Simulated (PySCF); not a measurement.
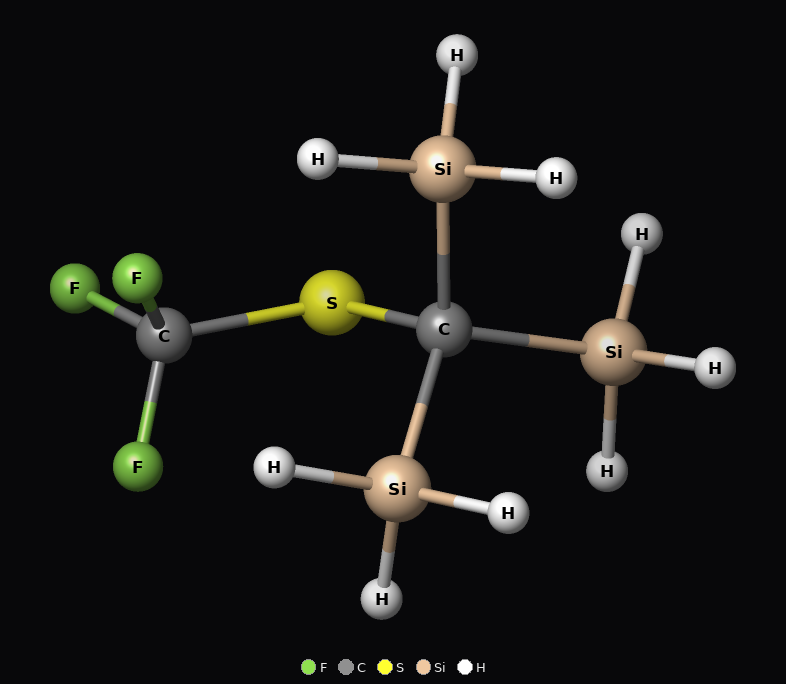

The geometry was computed by an optimisation with GFN2-xTB. No frequency run is at hand to confirm it as a minimum. Method: PBE0/pcSseg-1, gas phase (PySCF 2.14.0).

Q: Give the HOMO–LUMO gap at this level.

A: 6.75 eV.

Q: Estimate the HOMO energy (Kohn–Sham orbital).

A: −7.40 eV.

Q: Give the dipole moment at this level.

A: 1.95 D.

The geometry is semi-empirical. Around Si such bond lengths and angles can be off by a tenth of an ångström or more and by several degrees, and values that hang on the shape move with them.

Timing: the PBE0/pcSseg-1 NMR shielding run behind this (18 atoms in its input) took 1.8 min (wall time) on one thread of Arm Neoverse N1, with a peak memory of 1 GiB. The host was shared, so the time is rough.
